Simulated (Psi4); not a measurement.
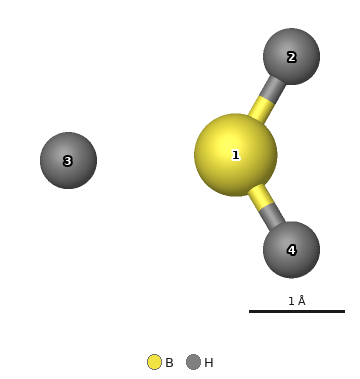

The structure (ball-and-stick view, seen at a tilt; atoms are numbered from 1 in the order of the input). Sticks are drawn by distance; a stretched bond gets none, so the picture shows separate pieces. Bond lengths as drawn: B–H 1.19 Å.

# Single-point calculation, with input and output: BH₃

BH₃, computed with B2PLYP/def2-TZVPPD, RKS (Psi4 1.11).

A bond length was changed on purpose from its optimised value.

The input (input.in):
```
memory 1600 MB

molecule geom {
  B      0.158940     0.563211    -0.029148
  H      1.127240     0.960011     0.544752
  H     -0.276200    -1.171800     0.043000
  H     -0.519360     1.323211    -0.650948
  symmetry c1
}

set {
  puream               true
  e_convergence        1e-09
  d_convergence        1e-08
  scf_type             pk
  dft_radial_points    99
  dft_spherical_points 590
  num_frozen_docc      1
}

energy('b2plyp/def2-TZVPPD')
```

Launched with:
```bash
psi4 -n 1 input.in input.out
```

Output:
```
Psi4 1.11 release

   => Loading Basis Set <=

    Name: DEF2-TZVPPD
    Role: ORBITAL
    Keyword: BASIS

         ---------------------------------------------------------
                                   SCF
                              RKS Reference
                        1 Threads,   1525 MiB Core
         ---------------------------------------------------------

  ==> Geometry <==

    Molecular point group: c1
    Full point group: C1

    Geometry (in Angstrom), charge = 0, multiplicity = 1:

       Center              X                  Y                   Z               Mass
    ------------   -----------------  -----------------  -----------------  -----------------
         B            0.010423859023     0.041526732461    -0.001741475359    11.009305360000
         H            0.978723859023     0.438326732461     0.572158524641     1.007825032230
         H           -0.424716140977    -1.693484267539     0.070406524641     1.007825032230
         H           -0.667876140977     0.801526732461    -0.623541475359     1.007825032230

  Running in c1 symmetry.

  Rotational constants: A =      7.82921  B =      4.29823  C =      2.77485 [cm^-1]
  Rotational constants: A = 234713.94109  B = 128857.77809  C =  83187.76054 [MHz]
  Nuclear repulsion =    6.574802654376959

  Charge       = 0
  Multiplicity = 1
  Electrons    = 8
  Nalpha       = 4
  Nbeta        = 4

  ==> Algorithm <==

  SCF Algorithm Type is PK.
  DIIS enabled.
  MOM disabled.
  Fractional occupation disabled.
  Guess Type is SAD.
  Energy threshold   = 1.00e-09
  Density threshold  = 1.00e-08
  Integral threshold = 1.00e-12

  ==> Primary Basis <==

  Basis Set: DEF2-TZVPPD
    Blend: DEF2-TZVPPD
    Number of shells: 34
    Number of basis functions: 88
    Number of Cartesian functions: 97
    Spherical Harmonics?: true
    Max angular momentum: 3

  ==> DFT Potential <==

   => LibXC <=

    Version 7.1.2

   => Composite Functional: B2PLYP <=

    B2PLYP Double Hybrid Exchange-Correlation Functional

    Deriv               =              1
    GGA                 =           TRUE
    Meta                =          FALSE

    Exchange Hybrid     =           TRUE
    MP2 Hybrid          =           TRUE

   => Exchange Functionals <=

    0.4700     XC_GGA_X_B88

   => Exact (HF) Exchange <=

    0.5300               HF

   => Correlation Functionals <=

    0.7300     XC_GGA_C_LYP

   => MP2 Correlation <=

    0.2700       MP2

   => LibXC Density Thresholds  <==

    XC_GGA_C_LYP:  1.00E-14
    XC_GGA_X_B88:  1.00E-15

   => Molecular Quadrature <=

    Radial Scheme          =       TREUTLER
    Pruning Scheme         =           NONE
    Nuclear Scheme         =       TREUTLER

    Blocking Scheme        =         OCTREE
    BS radius alpha        =              1
    Pruning alpha          =              1
    Radial Points          =             99
    Spherical Points       =            590
    Total Points           =         227644
    Total Blocks           =           1683
    Max Points             =            256
    Max Functions          =             88
    Weights Tolerance      =       1.00E-15

  ==> Integral Setup <==

  Using in-core PK algorithm.
   Calculation information:
      Number of atoms:                   4
      Number of AO shells:              34
      Number of primitives:             49
      Number of atomic orbitals:        97
      Number of basis functions:        88

      Integral cutoff                 1.00e-12
      Number of threads:                 1

  Performing in-core PK
  Using 15338972 doubles for integral storage.
  We computed 177276 shell quartets total.
  Whereas there are 177310 unique shell quartets.

  ==> DiskJK: Disk-Based J/K Matrices <==

    J tasked:                  Yes
    K tasked:                  Yes
    wK tasked:                  No
    Memory [MiB]:              591
    Schwarz Cutoff:          1E-12

  Cached 100.0% of DFT collocation blocks in 0.540 [GiB].

  Minimum eigenvalue in the overlap matrix is 4.3930772351E-04.
  Reciprocal condition number of the overlap matrix is 6.3912658123E-05.
    Using symmetric orthogonalization.

  ==> Pre-Iterations <==

  SCF Guess: Superposition of Atomic Densities via on-the-fly atomic UHF (no occupation information).

   -------------------------
    Irrep   Nso     Nmo
   -------------------------
     A         88      88
   -------------------------
    Total      88      88
   -------------------------

  ==> Iterations <==

                        Total Energy        Delta E     RMS |[F,P]|

   @RKS iter SAD:   -25.81459596590575   -2.58146e+01   0.00000e+00
   @RKS iter   1:   -26.45592258234977   -6.41327e-01   1.61853e-03 ADIIS/DIIS
   @RKS iter   2:   -26.46786531815869   -1.19427e-02   8.41119e-04 ADIIS/DIIS
   @RKS iter   3:   -26.47230950183630   -4.44418e-03   6.04186e-05 DIIS
   @RKS iter   4:   -26.47234704843166   -3.75466e-05   1.05924e-05 DIIS
   @RKS iter   5:   -26.47234806193310   -1.01350e-06   1.22478e-06 DIIS
   @RKS iter   6:   -26.47234807848967   -1.65566e-08   1.43649e-07 DIIS
   @RKS iter   7:   -26.47234807872360   -2.33928e-10   1.84521e-08 DIIS
   @RKS iter   8:   -26.47234807872695   -3.35376e-12   2.30862e-09 DIIS
  Energy and wave function converged.

  ==> Post-Iterations <==

   Electrons on quadrature grid:
      Ntotal   =    7.9999999978 ; deviation = -2.218e-09

    Orbital Energies [Eh]
    ---------------------

    Doubly Occupied:

       1A     -7.179841     2A     -0.590739     3A     -0.437480
       4A     -0.344542

    Virtual:

       5A     -0.034289     6A      0.020631     7A      0.059666
       8A      0.099903     9A      0.108738    10A      0.114542
      11A      0.119865    12A      0.137714    13A      0.138361
      14A      0.180240    15A      0.184561    16A      0.212404
      17A      0.267560    18A      0.276664    19A      0.282212
      20A      0.289741    21A      0.309353    22A      0.315454
      23A      0.338303    24A      0.339978    25A      0.345973
      26A      0.411991    27A      0.415099    28A      0.566532
      29A      0.577356    30A      0.593531    31A      0.599833
      32A      0.642005    33A      0.702351    34A      0.853968
      35A      0.868107    36A      0.958543    37A      0.975979
      38A      1.025755    39A      1.059196    40A      1.064048
      41A      1.108531    42A      1.119611    43A      1.141506
      44A      1.207099    45A      1.298326    46A      1.345928
      47A      1.533244    48A      1.572631    49A      1.855990
      50A      1.970285    51A      1.990075    52A      1.995370
      53A      2.040082    54A      2.090246    55A      2.111025
      56A      2.130041    57A      2.200669    58A      2.268582
      59A      2.521946    60A      2.543994    61A      2.953874
      62A      3.041508    63A      3.147619    64A      3.331736
      65A      3.406624    66A      3.457898    67A      3.473794
      68A      3.546036    69A      3.571703    70A      3.691193
      71A      3.794562    72A      3.985206    73A      4.040334
      74A      4.049841    75A      4.077378    76A      4.082272
      77A      4.100415    78A      4.208468    79A      4.267381
      80A      4.372060    81A      4.428082    82A      4.497833
      83A      4.529650    84A      4.712549    85A      4.823054
      86A      4.994652    87A      5.121800    88A     14.893931

    Final Occupation by Irrep:
              A
    DOCC [     4 ]
    NA   [     4 ]
    NB   [     4 ]

  @RKS Final Energy:   -26.47234807872695

   => Energetics <=

    Nuclear Repulsion Energy =              6.5748026543769589
    One-Electron Energy =                 -47.2595381525874743
    Two-Electron Energy =                  16.6111816697704953
    DFT Exchange-Correlation Energy =      -2.3987942502869317
    Empirical Dispersion Energy =           0.0000000000000000
    VV10 Nonlocal Energy =                  0.0000000000000000
    Total Energy =                        -26.4723480787269523

Computation Completed

Properties will be evaluated at   0.000000,   0.000000,   0.000000 [a0]

Properties computed using the SCF density matrix

 Multipole Moments:

 ------------------------------------------------------------------------------------
     Multipole            Electronic (a.u.)      Nuclear  (a.u.)        Total (a.u.)
 ------------------------------------------------------------------------------------

 L = 1.  Multiply by 2.5417464519 to convert [e a0] to [Debye]
 Dipole X            :          0.2175173           -0.1166889            0.1008283
 Dipole Y            :          0.8668398           -0.4648672            0.4019726
 Dipole Z            :         -0.0362529            0.0194948           -0.0167581
 Magnitude           :                                                    0.4147639

 ------------------------------------------------------------------------------------

	total time  =          4 seconds =       0.07 minutes

   => Loading Basis Set <=

    Name: (DEF2-TZVPPD AUX)
    Role: RIFIT
    Keyword: DF_BASIS_MP2

	 --------------------------------------------------------
	                          DF-MP2
	      2nd-Order Density-Fitted Moller-Plesset Theory
	              RMP2 Wavefunction,   1 Threads

	 --------------------------------------------------------

   => Auxiliary Basis Set <=

  Basis Set: (DEF2-TZVPPD AUX)
    Blend: DEF2-TZVPPD-RI
    Number of shells: 65
    Number of basis functions: 209
    Number of Cartesian functions: 250
    Spherical Harmonics?: true
    Max angular momentum: 4

	 --------------------------------------------------------
	                 NBF =    88, NAUX =   209
	 --------------------------------------------------------
	   CLASS    FOCC     OCC    AOCC    AVIR     VIR    FVIR
	   PAIRS       1       4       3      84      84       0
	 --------------------------------------------------------

	-----------------------------------------------------------
	 ==================> DF-MP2 Energies <====================
	-----------------------------------------------------------
	 Reference Energy          =     -26.4723480787269523 [Eh]
	 Singles Energy            =      -0.0000000000000000 [Eh]
	 Same-Spin Energy          =      -0.0137669863719748 [Eh]
	 Opposite-Spin Energy      =      -0.1295181255965410 [Eh]
	 Correlation Energy        =      -0.1432851119685158 [Eh]
	 Total Energy              =     -26.6156331906954691 [Eh]
	-----------------------------------------------------------
	 ================> DF-SCS-MP2 Energies <==================
	-----------------------------------------------------------
	 SCS Same-Spin Scale       =       0.3333333333333333 [-]
	 SCS Opposite-Spin Scale   =       1.2000000000000000 [-]
	 SCS Same-Spin Energy      =      -0.0045889954573249 [Eh]
	 SCS Opposite-Spin Energy  =      -0.1554217507158492 [Eh]
	 SCS Correlation Energy    =      -0.1600107461731741 [Eh]
	 SCS Total Energy          =     -26.6323588249001268 [Eh]
	-----------------------------------------------------------

    B2PLYP Energy Summary
    ---------------------
    DFT Reference Energy                  =   -26.4723480787269523
    Scaled MP2 Correlation                =    -0.0386869802314993
    @Final double-hybrid DFT total energy =   -26.5110350589584520

	total time  =          0 seconds =       0.00 minutes

    Psi4 run time: 0:00:03.84
```

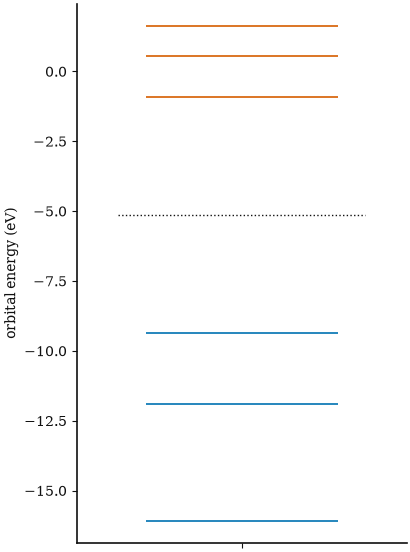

Orbital energies near the frontier; the dotted line parts filled from empty levels, and levels within 0.02 eV of each other stand side by side. Highest filled −9.38 eV, lowest empty −0.93 eV, 8.45 eV apart.

Summary:

- outcome: converged
- total energy: −26.511035 hartree
- SCF energy: −26.472348 hartree
- basis functions: 88
- HOMO: −9.38 eV
- LUMO: −0.93 eV
- hardware: 1 thread of Intel Xeon (Granite Rapids), 12 GiB of memory available, shared host
- wall time: 4.8 s
- peak memory: 0.89 GiB
